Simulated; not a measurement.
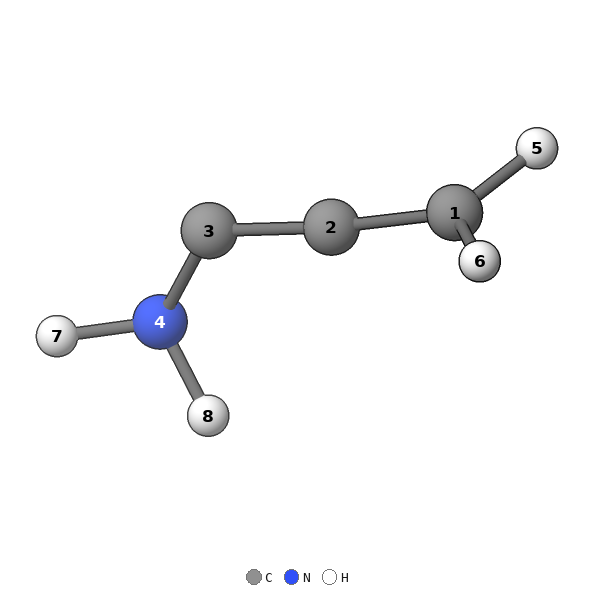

State: charge −1, singlet. Computed geometry: PBE-D4/def2-SVPD optimisation. No frequency run is at hand to confirm it as a minimum.

Estimate the angles C2–C1–H5, C2–C1–H6, H5–C1–H6, C1–C2–C3, C2–C3–N4, C3–N4–H7, C3–N4–H8, H7–N4–H8.

```csv
angle,degrees
C2–C1–H5,122.6
C2–C1–H6,122.6
H5–C1–H6,114.8
C1–C2–C3,174.3
C2–C3–N4,126.9
C3–N4–H7,113.8
C3–N4–H8,116.6
H7–N4–H8,109.4
```

Cost: the calculation behind this (8 atoms in its input) needed 28 s of wall time on 2 threads of Arm Neoverse V2. The host was shared with other jobs. The program was a development build.
